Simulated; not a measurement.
**Run report: BP, single-point calculation**

The run: single-point calculation of BP (Fm-3m, 2 atoms in the cell). Method and program: DFT, PBE, PAW with the program's default frozen-core files, scalar-relativistic, no spin polarisation.

Its volume is 0.93 times that of the source entry. It belongs to a series of runs on one base structure; here: volume scaled by 0.93, to set the pressure. Figures and captions count atoms from 1; the log counts them from 0 in places.

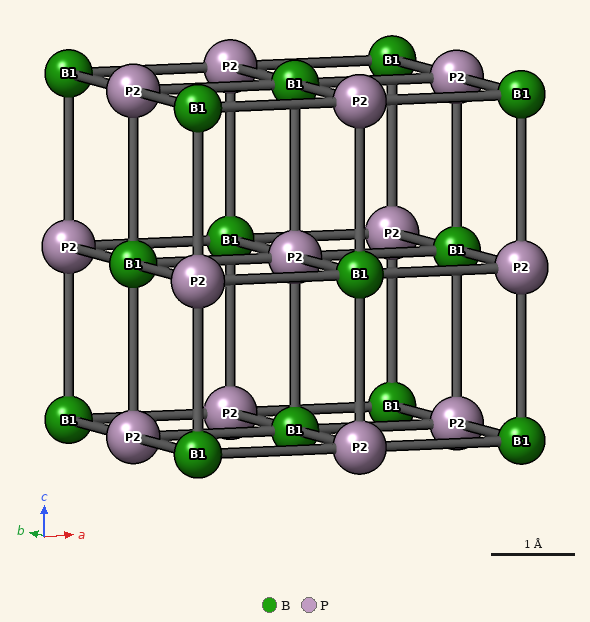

**Figure 1.** The input geometry (ball-and-stick view of the cell 4 times as large as that of the calculation, set on its symmetry axes, seen slightly off an axis; atoms are numbered from 1 in the order of the input).

Input:
```yaml
crystal:
  lattice:
    - [0.0, 2.1081245446, 2.1081245446]
    - [2.1081245446, 0.0, 2.1081245446]
    - [2.1081245446, 2.1081245446, 0.0]
  atoms:
    - { symbol: B, position: [0.0, 0.0, 0.0] }
    - { symbol: P, position: [0.5, 0.5, 0.5] }
kpoints:
  mp_grid: { grid: [16, 16, 16] }
scf:
  occupations: { method: fermi_dirac, width: 0.05 }
hamiltonian:
  xc: pbe
  pseudopotentials: { kind: paw }
output:
  forces: true
  stress: true
  eigenvalues: true
```

Run as:
```bash
dft run input.yaml --threads 1 --pin off --max-ram 3584MiB --backend cpu --events-out ev --progress --plain --runs-dir out
```

Log:
```
Engine: dft, x86_64-unknown-linux-gnu
Pseudopotentials: kind: paw
Pseudopotential: B, paw, valence charge 3, recommended cutoff 420 eV (normal), B.paw
Pseudopotential: P, paw, valence charge 5, recommended cutoff 420 eV (normal), P.paw
Functional definition: PBE
  parameter kappa = 0.804
  parameter beta = 0.06672455060314922
  exchange = pbe_x(kappa = kappa, mu = beta*pi^2/3)
  correlation = pbe_c(beta = beta)
Crystal: 2 atoms, lattice volume = 18.738 Å³
Basis set: ecut = 420 eV, 339 PW (Γ), exchange–correlation on 40×40×40 points (8 copies of the dense FFT grid, shifted against one another)
Bands: 8, of which v1, the nominal top of the filled ones, is band 4 counted from 1 (3 counted from 0)
Symmetry: 48 space group operations
Space group: Fm-3m (ITA 225), of the structure as read, at distance tolerance 2.7e-5 Å
k-points: 145 of 4096
Non-local potential: B, projectors of the file, l = 0: 2, l = 1: 2, l = 2: 1
Non-local potential: P, projectors of the file, l = 0: 2, l = 1: 2, l = 2: 2
PAW form: soft (Blöchl's): semilocal exchange-correlation on the pseudo side does not see the compensation charge
PAW one-centre angular grid: B, 110 points (default); XC on 64 Gauss nodes
PAW one-centre angular grid: P, 110 points (default); XC on 64 Gauss nodes
Initial density: superposition of atomic densities (neutral atoms: chi_scale 0, normalization atom), corrected by the library's trained network
Initial wavefunctions: pseudopotential atomic-orbital guess
Functional: x = pbe(κ = 0.804, μ = 0.2195149727645171), c = pbe(β = 0.06672455060314922)
SCF iter   1: F=—  HF=-910.268159 eV  |F-HF|=—  |Δ(HF+E_count)|=         —  Δρ=2.98e-3  dr2=1.20e-3  ethr=1.77e-3  ⟨swp⟩=5.4  Hψ=9455  notcnv=0
preconditioner: auto → none  [metal: Δε(μ)=0.006 eV  Ē_g=13.423 eV  σ=0.050 eV  W_gap=0.03  n_scr=0 (ndim 8)  ℏωp=24.3 eV  f_vac=0.000  D(μ)=0.59/eV (n_scr^D=0)]
SCF iter   2: F=—  HF=-910.267773 eV  |F-HF|=—  |Δ(HF+E_count)|=   3.85e-4  Δρ=1.24e-3  dr2=1.64e-4  ethr=1.50e-5  ⟨swp⟩=1.9  Hψ=2612  notcnv=0
SCF iter   3: F=—  HF=-910.267820 eV  |F-HF|=—  |Δ(HF+E_count)|=   4.65e-5  Δρ=2.51e-4  dr2=1.06e-5  ethr=2.05e-6  ⟨swp⟩=2.3  Hψ=1745  notcnv=0
SCF iter   4: F=—  HF=-910.267832 eV  |F-HF|=—  |Δ(HF+E_count)|=   1.23e-5  Δρ=3.14e-4  dr2=2.39e-5  ethr=1.33e-7  ⟨swp⟩=2.0  Hψ=1744  notcnv=0
SCF iter   5: F=—  HF=-910.267824 eV  |F-HF|=—  |Δ(HF+E_count)|=   7.57e-6  Δρ=8.02e-5  dr2=1.55e-6  ethr=1.33e-7  ⟨swp⟩=2.6  Hψ=1700  notcnv=0
SCF iter   6: F=-910.267824 eV  HF=-910.267824 eV  |F-HF|=1.37e-8  |Δ(HF+E_count)|=   5.14e-7  Δρ=8.53e-6  dr2=1.75e-8  ethr=1.25e-9  ⟨swp⟩=2.5  Hψ=4221  notcnv=0
SCF 1 converged in 6 iterations: F = -910.267824 eV  dr2 = 1.75e-8
  greatest PAW one-centre occupation: 0.792 electrons in one spin orbital (limit 2), on the P atom at site 1 (counted from 0), in its partial waves of l = 0
SCF converged after 6 iterations
Free energy (F): -910.267824 eV
Harris-Foulkes:  -910.267824 eV  (|F-HF|=1.37e-8)
Internal energy: -910.262799 eV  (E = F + TS)
E sigma→0 (E₀):  -910.265311 eV
Entropy (-TS):   -0.005025 eV (-2.513 meV/atom)
Fermi energy:    13.068974 eV
--- Per-component energies (eV) ---
  E_band       = 47.789632
  E_kinetic    = 123.128801
  E_local      = -17.729159  (includes V_loc(G=0)·N_el)
  E_nonlocal   = 45.392063
  E_hartree    = 4.432026
  E_xc         = -95.696317
  E_vxc        = -101.810638  (∫ρ·V_xc dr)
  E_paw        = -647.768652  (= ΣΔE_a)
  E_vpaw       = -10.055478  (= ΣTr[D̂ρ^β])
  E_aug_tail   = 0.000000  (compensation charges beyond the density's cutoff)
  E_ewald      = -322.021561
  E_smearing   = -0.005025  (= −TS)
  E_closure    = -0.000000  (closes the sum)
  Σ components = -910.267824   (vs F -910.267824, Δ=0.00e0)
--- Forces (eV/Å), atoms counted from 1 ---
  atom   1  B     -0.00000000     0.00000000    -0.00000000
  atom   2  P      0.00000000    -0.00000000    -0.00000000
  max |Σ_I F_I| component: 4.11e-31 eV/Å
--- Stress (GPa, compression-positive) ---
       13.701882      -0.000000       0.000000
        0.000000      13.701882      -0.000000
       -0.000000       0.000000      13.701882
  P = ⅓ Tr σ = 13.7019 GPa (137.019 kbar)
--- Band table (eV; the first three rows and the last of 145) ---
  k-point 0: bands = ["-4.6895", "13.0718", "13.0718", "13.0718", "20.8215", "20.8215", "20.8215", "20.8448"]
  k-point 1: bands = ["-4.6020", "12.4993", "13.0373", "13.0373", "20.6510", "21.0298", "21.0298", "21.2099"]
  k-point 2: bands = ["-4.3397", "11.1110", "12.9548", "12.9548", "19.9966", "19.9966", "20.2377", "21.6336"]
  k-point 144: bands = ["2.9763", "5.1349", "5.1349", "5.2654", "16.8234", "18.1139", "22.3977", "22.3977"]
```

Results in brief:

- outcome: converged
- space group (tolerance 0.01 Å): Fm-3m (225)
- electrons treated: 8
- free energy: −910.2678 eV
- Fermi energy: 13.069 eV
- pressure: 13.70 GPa
- largest force (length of the vector): under 0.001 eV/Å
- hardware: 1 thread of Intel Xeon (Granite Rapids), 64 GiB of memory available, shared host
- wall time: 0.83 s
- peak memory: 0.32 GiB

The cell is under a pressure of 13.7 GPa at this level, so it is not at its equilibrium volume.
